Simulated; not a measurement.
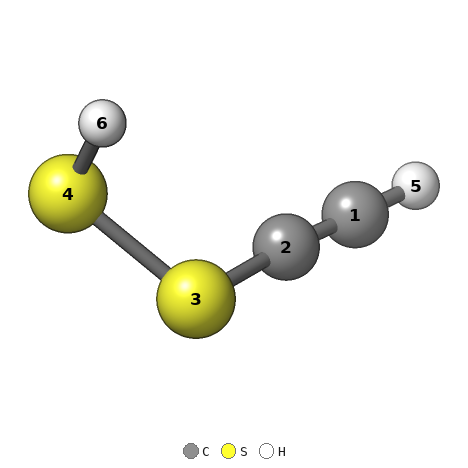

Atoms carry their numbers in the input. The computed structure is the end point of a PBE0-D4/def2-TZVP optimisation. No frequency run is at hand to confirm it as a minimum.

Estimate the angles C2–C1–H5, C1–C2–S3, C2–S3–S4, S3–S4–H6.

```
   angle  degrees
C2–C1–H5    179.5
C1–C2–S3    176.0
C2–S3–S4    103.9
S3–S4–H6     97.7
```

Timing: the PBE0-D4/def2-TZVP run behind this (6 atoms in its input) took 21 s of wall time on 2 threads of Arm Neoverse V1. The host was shared, so the time is rough. The program was a development build.
